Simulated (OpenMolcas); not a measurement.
**Run report: N₂H₄, excited-state calculation (part 1 of 4)**

N₂H₄, SMILES NN, computed with RASPT2/ANO-XS-VDZ, DKH2 (OpenMolcas 26.06).

The geometry comes from this level: PBE0-D4/def2-TZVP.

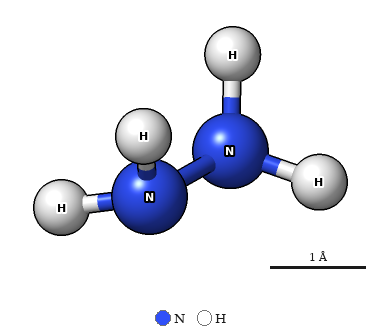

The structure as given in the input (ball-and-stick view, seen at a tilt).

Input:
```
* H4N2 RASPT2

&gateway
 coord = input.xyz
 basis = ANO-XS-VDZ
 group = NoSym
 ricd

&seward
 relativistic = R02E00

&rasscf
 fileorb = $CurrDir/step2.RasOrb
 spin = 1
 nactel = 8 2 2
 inactive = 5
 ras1 = 4
 ras2 = 0
 ras3 = 4
 ciroot = 3 3 1
 orblisting = Nothing
 orbappear = Compact

&caspt2
 multistate = all
 nomultistate
```

File input.xyz:
```
6

N     -0.135100    -0.701700     0.195900
N      0.447300     0.583800     0.089900
H     -1.076200    -0.737600    -0.180500
H      0.438700    -1.352200    -0.322700
H      0.103900     1.104700    -0.709700
H      0.221500     1.102900     0.927100
```

Machine: 1 thread of Intel Xeon @ 2.50GHz (Skylake/Cascade Lake), 160 GiB of memory available, shared host.

Launched with:
```bash
export MOLCAS_MEM=1860
pymolcas step10.input > step10.log
```

Log:
```
--- Start Module: gateway ---

                                              &GATEWAY

                       available to each process: 1.9 GB of memory, 1 thread

++    Symmetry information:
      ---------------------

                    Character Table for C1

                             E
                    a        1  x, y, xy, Rz, z, xz, Ry, yz, Rx, I
--

++    Basis set information:
      ----------------------

      Basis set label: N.ANO-XS...3S2P.

      Electronic valence basis set:
      ------------------
      Associated Effective Charge   7.000000 au
      Associated Actual Charge      7.000000 au
      Nuclear Model: Finite nucleus - Gaussian distribution
        Gaussian exponent, Xi/bohr**(-2):  6.28656E+08

      Shell  nPrim  nBasis  Cartesian Spherical Contaminant
         s       8       3        X
         p       4       2        X

      Basis set label: H.ANO-XS...2S.

      Electronic valence basis set:
      ------------------
      Associated Effective Charge   1.000000 au
      Associated Actual Charge      1.000000 au
      Nuclear Model: Finite nucleus - Gaussian distribution
        Gaussian exponent, Xi/bohr**(-2):  2.12482E+09

      Shell  nPrim  nBasis  Cartesian Spherical Contaminant
         s       4       2        X
--

++    Molecular structure info:
      -------------------------

                    ************************************************
                    **** Cartesian Coordinates / bohr, angstrom ****
                    ************************************************

     Center  Label                x              y              z                     x              y              z
        1      N1              -0.255302      -1.326021       0.370197             -0.135100      -0.701700       0.195900
        2      N2               0.845274       1.103222       0.169886              0.447300       0.583800       0.089900
        3      H3              -2.033723      -1.393862      -0.341096             -1.076200      -0.737600      -0.180500
        4      H4               0.829023      -2.555288      -0.609815              0.438700      -1.352200      -0.322700
        5      H5               0.196343       2.087580      -1.341139              0.103900       1.104700      -0.709700
        6      H6               0.418574       2.084179       1.751965              0.221500       1.102900       0.927100

                    ***************************************
                    *    InterNuclear Distances / bohr    *
                    ***************************************

               1 N1            2 N2            3 H3            4 H4            5 H5            6 H6
    1 N1       0.000000
    2 N2       2.674437        0.000000
    3 H3       1.916591        3.845148        0.000000
    4 H4       1.909786        3.740707        3.101038        0.000000
    5 H5       3.845169        1.916578        4.253671        4.742504        0.000000
    6 H6       3.740702        1.909796        4.742514        5.222176        3.101079        0.000000

                    *******************************************
                    *    InterNuclear Distances / angstrom    *
                    *******************************************

               1 N1            2 N2            3 H3            4 H4            5 H5            6 H6
    1 N1       0.000000
    2 N2       1.415251        0.000000
    3 H3       1.014216        2.034764        0.000000
    4 H4       1.010615        1.979497        1.640998        0.000000
    5 H5       2.034776        1.014209        2.250946        2.509625        0.000000
    6 H6       1.979494        1.010621        2.509630        2.763457        1.641020        0.000000

                    **************************************
                    *    Valence Bond Angles / degree    *
                    **************************************
                          Atom centers                 Phi
                      2 N2       1 N1       3 H3       112.72
                      2 N2       1 N1       4 H4       108.21
                      3 H3       1 N1       4 H4       108.28
                      1 N1       2 N2       5 H5       112.72
                      1 N1       2 N2       6 H6       108.21
                      5 H5       2 N2       6 H6       108.28

           ***************************************************************
           *              Valence Dihedral Angles / degree               *
           ***************************************************************
                    Atom centers                       Phi1     Phi2     Theta
           3 H3       1 N1       2 N2       5 H5        112.72   112.72   -29.88
           3 H3       1 N1       2 N2       6 H6        112.72   108.21    89.84
           4 H4       1 N1       2 N2       5 H5        108.21   112.72    89.84
           4 H4       1 N1       2 N2       6 H6        108.21   108.21  -150.44
--

            Nuclear Potential Energy             41.83371101 au

--- Stop Module: gateway /rc=_RC_ALL_IS_WELL_ ---

--- Start Module: seward ---

                                              &SEWARD

                       available to each process: 1.9 GB of memory, 1 thread

               SEWARD will generate:
                  Multipole Moment integrals up to order  2
                  Kinetic Energy integrals
                  Nuclear Attraction integrals (finite nuclei - Gaussian type)
                  One-Electron Hamiltonian integrals
                  Velocity integrals
                  Relativistic Douglas-Kroll-Hess integrals:
                    - Parametrization         : EXP
                    - DKH order of Hamiltonian: 2
                    - DKH order of Properties : 0
                         - multipole moment operators
                         - electric potential operators
                         - contact operators
                  Orbital angular momentum around (  0.2393  -0.0904   0.2191 )
                  Velocity quadrupole around (  0.2393  -0.0904   0.2191 )
                  RI decomposed two-electron repulsion integrals stored Cholesky style
                   - acCD auxiliary basis
                   - CD Threshold:   1.00E-04

                   Integrals are discarded if absolute value <: 1.00E-14
                   Integral cutoff threshold is set to       <: 1.00E-16

            Nuclear Potential Energy             41.83371101 au

      Basis set specifications :
      Symmetry species         a
      Basis functions           26

--- Stop Module: seward /rc=_RC_ALL_IS_WELL_ ---

--- Start Module: rasscf ---

                                              &RASSCF

                       available to each process: 1.9 GB of memory, 1 thread

      Header of the ONEINT file:
      --------------------------

      OrdInt status: non-squared

      Cartesian coordinates in angstrom:
      -----------------------------------------------------
      No.  Label        X            Y            Z
      -----------------------------------------------------
       1   N1        -0.13510000  -0.70170000   0.19590000
       2   N2         0.44730000   0.58380000   0.08990000
       3   H3        -1.07620000  -0.73760000  -0.18050000
       4   H4         0.43870000  -1.35220000  -0.32270000
       5   H5         0.10390000   1.10470000  -0.70970000
       6   H6         0.22150000   1.10290000   0.92710000
      -----------------------------------------------------
      Nuclear repulsion energy =   41.83371101

++    Wave function specifications:
      -----------------------------

      Number of closed shell electrons          10
      Number of electrons in active shells       8
      Max number of holes in RAS1 space          2
      Max nr of electrons in RAS3 space          2
      Number of inactive orbitals                5
      Number of active orbitals                  8
      Number of secondary orbitals              13
      Spin quantum number                      0.0
      State symmetry                             1
--

++    Orbital specifications:
      -----------------------

      Symmetry species                           1
                                                 a
      Frozen orbitals                            0
      Inactive orbitals                          5
      Active orbitals                            8
      RAS1 orbitals                              4
      RAS2 orbitals                              0
      RAS3 orbitals                              4
      Secondary orbitals                        13
      Deleted orbitals                           0
      Number of basis functions                 26
--

++    CI expansion specifications:
      ----------------------------

      Number of CSFs                           153
      Number of spin combinations              189
      Number of determinants                   361
      Number of root(s) required                 3
      Root chosen for geometry opt.              3
      CI roots used                              1     2     3
      weights                                0.333 0.333 0.333
      highest root included in the CI            3
      max. size of the explicit Hamiltonian    153
--

++    Optimization specifications:
      ----------------------------

      RASSCF algorithm: LK RI/DF
      Maximum number of macro iterations       200
      Maximum number of SX iterations          100
      Threshold for RASSCF energy            1.000E-08
      Threshold for max MO rotation          1.000E-01
      Threshold for max BLB element          1.000E-04
      Level shift parameter                  5.000E-01
      Make Quasi-Newton update
--

      The MO-coefficients are taken from the file:
      step2.RasOrb
      Title: RASSCF average (pseudo-natural) orbitals

      Total molecular charge    0.00

      ************************************************************************************************************************
      *                                            Wave function control section                                             *
      ************************************************************************************************************************

                                         RASSCF iterations: Energy and convergence statistics
                                         ----------------------------------------------------

          iter iter root      energy       change     param      element    value   shift minimum  type update hh:mm:ss
 Nr of preliminary CI iterations:   1
        1   1    8    0  -110.99659710    0.00E+00   5.13E-02    6  20 1 -1.17E-02*  0.31   0.00    SX    NO    0:00:00
        2   1    8    0  -110.99711375   -5.17E-04*  2.84E-02    7  12 1 -5.83E-03*  0.31   0.00    SX    NO    0:00:00
        3   1    8    0  -110.99735904   -2.45E-04* -1.87E-02    7  12 1 -6.24E-03*  0.31   0.00    SX    NO    0:00:00
        4   1    8    0  -110.99753992   -1.81E-04*  1.62E-02    7  12 1 -6.70E-03*  0.31   0.00    SX    NO    0:00:00
        5   1    8    0  -110.99769114   -1.51E-04*  1.33E-01*   7  12 1 -7.16E-03*  0.31   2.50    QN   YES    0:00:00
        6   1   10    0  -110.99862367   -9.33E-04*  8.75E-02    7  12 1 -1.05E-02*  0.30   1.24    QN   YES    0:00:00
        7   1   11    0  -110.99873759   -1.14E-04* -1.08E-02    7  12 1 -1.16E-02*  0.30   0.57    QN   YES    0:00:00
        8   1   11    0  -110.99912440   -3.87E-04* -1.03E-01*   7  12 1 -1.20E-02*  0.30   2.50    QN   YES    0:00:00
        9   1   14    0  -111.00115334   -2.03E-03*  1.43E-01*   5  19 1 -1.52E-02*  0.30   1.26    QN   YES    0:00:00
       10   1   17    0  -111.00118116   -2.78E-05*  5.54E-02    5  19 1 -1.62E-02*  0.31   0.52    LS   YES    0:00:00
       11   1   16    0  -111.00167793   -4.97E-04*  5.63E-02    5  19 1  1.38E-02*  0.30   1.20    QN   YES    0:00:00
       12   1   14    0  -111.00193710   -2.59E-04*  6.76E-02    7  15 1  8.08E-03*  0.30   2.50    LS   YES    0:00:00
       13   1   14    0  -111.00162381    3.13E-04*  3.85E-02    4  13 1  1.23E-02*  0.30   0.08    LS   YES    0:00:00
       14   1   14    0  -111.00188011   -2.56E-04*  8.12E-02    7  15 1  8.89E-03*  0.30   1.75    QN   YES    0:00:00
       15   1   15    0  -111.00198583   -1.06E-04*  4.37E-02    6  18 1  3.79E-03*  0.31   0.51    QN   YES    0:00:00
       16   1   14    0  -111.00240964   -4.24E-04*  7.96E-02    5  19 1  8.22E-03*  0.31   1.44    QN   YES    0:00:00
       17   1   14    0  -111.00239868    1.10E-05*  2.82E-02    4  13 1  9.23E-03*  0.31   0.45    LS   YES    0:00:00
       18   1   14    0  -111.00253924   -1.41E-04*  3.69E-02    4  13 1  7.66E-03*  0.31   1.39    QN   YES    0:00:00
       19   1   13    0  -111.00258735   -4.81E-05*  1.63E-02    7  10 1 -1.91E-03*  0.31   0.60    QN   YES    0:00:00
       20   1   13    0  -111.00267634   -8.90E-05*  3.70E-02    5  19 1  4.22E-03*  0.31   1.58    QN   YES    0:00:00
       21   1   13    0  -111.00269628   -1.99E-05*  1.57E-02    5  12 1  1.99E-03*  0.31   0.55    LS   YES    0:00:00
       22   1   13    0  -111.00271991   -2.36E-05*  6.44E-03    4  13 1  1.86E-03*  0.31   1.09    QN   YES    0:00:00
       23   1   13    0  -111.00273947   -1.96E-05*  9.34E-03    5  19 1  1.42E-03*  0.31   2.50    LS   YES    0:00:00
       24   1   13    0  -111.00273349    5.98E-06*  9.91E-03    4  24 1 -2.66E-03*  0.31   0.33    QN   YES    0:00:00
       25   1   13    0  -111.00275467   -2.12E-05*  1.55E-02    5  19 1  2.56E-03*  0.31   2.08    QN   YES    0:00:00
       26   1   12    0  -111.00276651   -1.18E-05*  2.07E-03    6  13 1  1.09E-03*  0.31   0.87    QN   YES    0:00:00
       27   1   11    0  -111.00277738   -1.09E-05* -1.58E-02    6  11 1  1.01E-03*  0.31   2.50    QN   YES    0:00:00
       28   1   13    0  -111.00277679    5.87E-07* -5.64E-03    4  24 1 -9.34E-04*  0.31   0.48    LS   YES    0:00:00
       29   1   12    0  -111.00279668   -1.99E-05*  1.20E-02    5  19 1  2.07E-03*  0.31   1.38    QN   YES    0:00:00
       30   1   11    0  -111.00280365   -6.97E-06* -6.81E-03    6  11 1  7.96E-04*  0.31   0.71    QN   YES    0:00:00
       31   1   11    0  -111.00281202   -8.37E-06* -2.58E-02    6  11 1  7.10E-04*  0.31   2.50    QN   YES    0:00:00
       32   1   13    0  -111.00282982   -1.78E-05* -2.59E-02    4  13 1  7.19E-04*  0.31   1.14    QN   YES    0:00:00
       33   1   13    0  -111.00284959   -1.98E-05* -2.13E-01*   4  13 1  1.04E-03*  0.31   2.50    QN   YES    0:00:00
       34   1   16    0  -111.00262097    2.29E-04* -7.27E-02    4  11 1  6.39E-03*  0.31   0.36    LS   YES    0:00:00
       35   1   15    0  -111.00284088   -2.20E-04* -5.77E-02    5  19 1 -3.71E-03*  0.31   1.98    LS   YES    0:00:00
       36   1   14    0  -111.00288870   -4.78E-05* -8.31E-03    5  19 1 -2.43E-03*  0.31   1.16    QN   YES    0:00:00
       37   1   14    0  -111.00292302   -3.43E-05* -7.28E-02    5  12 1  2.04E-03*  0.31   2.50    QN   YES    0:00:00
       38   1   14    0  -111.00306693   -1.44E-04* -4.63E-02    9  12 1  2.17E-03*  0.31   1.47    QN   YES    0:00:00
       39   1   14    0  -111.00311344   -4.65E-05* -1.58E-02    9  12 1  2.07E-03*  0.31   1.52    QN   YES    0:00:00
       40   1   14    0  -111.00314567   -3.22E-05* -2.18E-02    5  19 1  2.11E-03*  0.31   2.49    LS   YES    0:00:00
       41   1   12    0  -111.00315425   -8.57E-06* -5.15E-03    5  19 1  3.30E-03*  0.31   0.70    QN   YES    0:00:00
       42   1   12    0  -111.00317749   -2.32E-05* -5.22E-03    5  19 1  2.74E-03*  0.31   2.04    LS   YES    0:00:00
       43   1   13    0  -111.00318581   -8.32E-06* -3.69E-03    5  19 1  1.86E-03*  0.31   1.07    QN   YES    0:00:00
       44   1   13    0  -111.00319441   -8.60E-06*  7.87E-03    5  19 1  1.43E-03*  0.31   2.26    QN   YES    0:00:00
       45   1   13    0  -111.00320492   -1.05E-05*  3.46E-03    5  19 1  1.26E-03*  0.31   1.45    QN   YES    0:00:00
       46   1   11    0  -111.00321114   -6.22E-06*  6.06E-03    5  23 1 -1.30E-03*  0.31   1.99    QN   YES    0:00:00
       47   1   11    0  -111.00321790   -6.76E-06*  4.65E-03    5  23 1 -9.41E-04*  0.31   1.45    QN   YES    0:00:00
       48   1   11    0  -111.00322145   -3.55E-06*  4.40E-03    5  19 1  5.61E-04*  0.31   1.72    QN   YES    0:00:00
       49   1   11    0  -111.00322382   -2.36E-06* -1.59E-03    5  19 1  4.04E-04*  0.31   1.41    QN   YES    0:00:00
       50   1   10    0  -111.00322489   -1.07E-06*  1.60E-03    5  19 1  3.09E-04*  0.31   1.62    QN   YES    0:00:00
       51   1   10    0  -111.00322561   -7.19E-07* -1.08E-03    6  12 1 -1.98E-04*  0.31   1.50    QN   YES    0:00:00
       52   1   10    0  -111.00322608   -4.74E-07* -1.09E-03    6  12 1 -2.24E-04*  0.31   1.96    QN   YES    0:00:00
       53   1   10    0  -111.00322657   -4.91E-07*  1.43E-03    6  12 1 -2.66E-04*  0.31   1.89    QN   YES    0:00:00
       54   1   11    0  -111.00322708   -5.10E-07*  2.12E-03    6  12 1 -3.30E-04*  0.31   2.50    LS   YES    0:00:00
       55   1   11    0  -111.00322712   -3.79E-08* -6.97E-04    5  19 1 -4.31E-04*  0.31   0.48    QN   YES    0:00:00
       56   1   11    0  -111.00322776   -6.40E-07*  7.00E-03    6  12 1 -4.39E-04*  0.31   2.50    QN   YES    0:00:00
       57   1   13    0  -111.00322907   -1.31E-06*  3.59E-03    5  14 1  1.54E-03*  0.31   0.62    QN   YES    0:00:00
       58   1   13    0  -111.00323665   -7.58E-06*  6.77E-02    6  12 1 -1.05E-03*  0.31   2.50    QN   YES    0:00:00
       59   1   16    0  -111.00325552   -1.89E-05*  1.86E-01*   5  14 1  1.62E-02*  0.31   0.22    QN   YES    0:00:00
       60   1   25    0  -110.97798522    2.53E-02*  7.84E-02    6  18 1  5.71E-02*  0.31   0.02    LS   YES    0:00:00
       61   1   19    0  -110.99671942   -1.87E-02*  5.24E-02    5  14 1 -3.89E-02*  0.31   1.91    LS   YES    0:00:00
       62   1   18    0  -111.00167832   -4.96E-03*  3.29E-02    5  14 1 -3.13E-02*  0.31   2.50    QN   YES    0:00:00
       63   1   17    0  -111.00325746   -1.58E-03*  3.98E-02    5  14 1 -1.60E-02*  0.30   2.50    LS   YES    0:00:00
       64   1   20    0  -111.00352867   -2.71E-04*  5.11E-02    5  14 1 -9.57E-03*  0.31   0.59    QN   YES    0:00:00
       65   1   18    0  -111.00370522   -1.77E-04*  7.42E-02    5  13 1  5.97E-03*  0.31   0.77    QN   YES    0:00:00
       66   1   19    0  -111.00380686   -1.02E-04*  2.55E-02    6  15 1  6.68E-03*  0.31   0.61    QN   YES    0:00:00
       67   1   16    0  -111.00397704   -1.70E-04*  9.60E-03    6  12 1 -6.10E-03*  0.31   1.38    QN   YES    0:00:00
       68   1   17    0  -111.00401881   -4.18E-05*  5.94E-03    5  14 1  6.65E-03*  0.31   0.91    QN   YES    0:00:00
       69   1   17    0  -111.00403573   -1.69E-05*  2.20E-02    6  12 1 -5.85E-03*  0.31   1.07    QN   YES    0:00:00
```

The OpenMolcas run behind this (6 atoms in its input) took 15 s on one thread of Intel Xeon Platinum 8259CL (Skylake/Cascade Lake). The machine was shared, so the time is rough.
